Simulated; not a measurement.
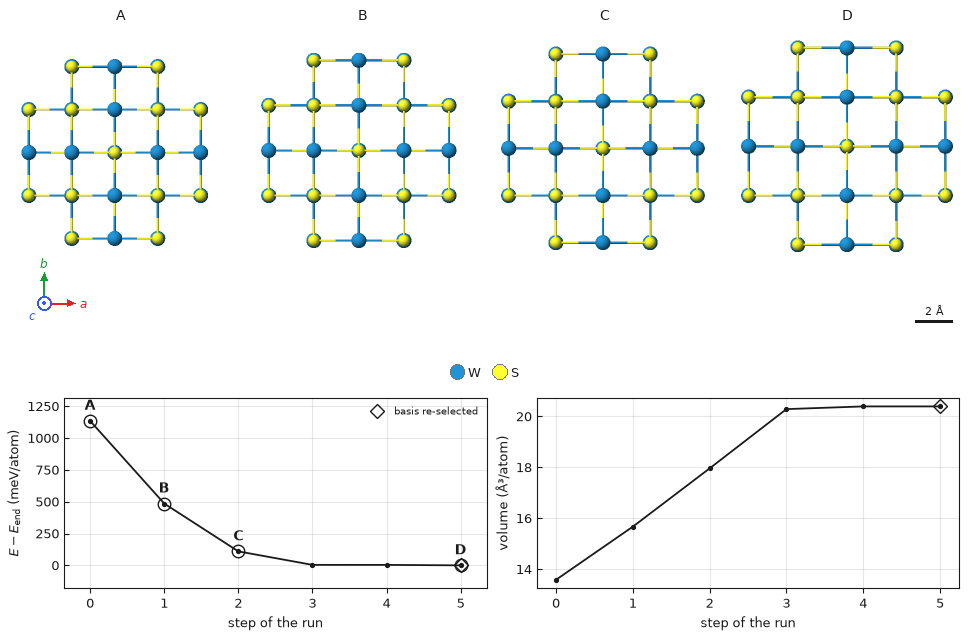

Frames of a relaxation of a crystal of WS (built on the rock salt type) (coarse preliminary run), marked on the history of the run. A ball-and-stick model of the conventional cell (4 times the calculation's cell), seen along the c axis. Lengths and directions refer to the drawn axes.

Method: DFT r2SCAN+U, scalar-relativistic, plane waves, PAW.

The input:
```yaml
crystal:
  lattice:
    - [0.0, 2.3861270888, 2.3861270888]
    - [2.3861270888, 0.0, 2.3861270888]
    - [2.3861270888, 2.3861270888, 0.0]
  atoms:
    - { symbol: W, position: [0.0, 0.0, 0.0], spin: 2.27 }
    - { symbol: S, position: [0.5, 0.5, 0.5], spin: 0.13 }
basis:
  ecutwfc: 500
kpoints:
  mp_grid: { grid: [8, 8, 8] }
hamiltonian:
  xc: r2scan
  hubbard: { sites: [{ species: W, l: d, u_eff: 6.2 }] }
scf:
  occupations: { method: gaussian, width: 0.1 }
output:
  forces: true
  stress: true
  eigenvalues: true
  populations: true
magnetization:
  spin_polarized: true
relax:
  adjacent_minimum: "off"
  f_tol: 0.05
  max_steps: 80
  cell: { stress_tol: 0.5 }
```

Run as
```bash
dft run input.yaml --threads 1 --pin off --max-ram 2560MiB --backend cpu --events-out ev --progress --plain --runs-dir out
```

Describe the path.

Answer. After 4 accepted moves (5 points after the start) the energy has fallen by 1135 meV per atom. All forces vanish by symmetry, so only the cell relaxes. The pressure goes from 63.93 to 0.14 GPa. At 1 point the geometry stayed and the basis and grid were re-selected for the new cell (energy shift of 3.6 meV per atom at most each time). No atom moves by more than 0.005 Å relative to the cell. The drawn cell changes as follows: a = b = c 4.772 → 5.464 Å (+14.5 %); the volume changes by +50.1 %. Near-neighbour distances that change, for instance: W1–S2 2.386 → 2.732 Å. The space group stays Fm-3m (No. 225). The program noted that the starting moments weren't kept. Cost: 77 s on 1 thread of Intel(R) Xeon(R) Processor @ 2.50GHz (Skylake/Cascade Lake), with other jobs on the host, peak memory 0.52 GiB. Energy changes below include the shifts from bases selected anew. From step 0 to 1: volume +15.3 %, energy −650 meV per atom. From step 1 to 2: volume +14.6 %, energy −376 meV per atom. From step 2 to 5: volume +13.5 %, energy −110 meV per atom.

| step | E − E(0), meV/atom | pressure, GPa | volume, Å³/atom | note |
| --- | --- | --- | --- | --- |
| 0 | 0.00 | 63.93 | 13.586 |  |
| 1 | -649.65 | 35.65 | 15.671 |  |
| 2 | -1025.51 | 15.71 | 17.959 |  |
| 3 | -1131.54 | 0.61 | 20.287 |  |
| 4 | -1131.75 | 0.12 | 20.393 |  |
| 5 | -1135.33 | 0.14 | 20.393 | same geometry, new basis |
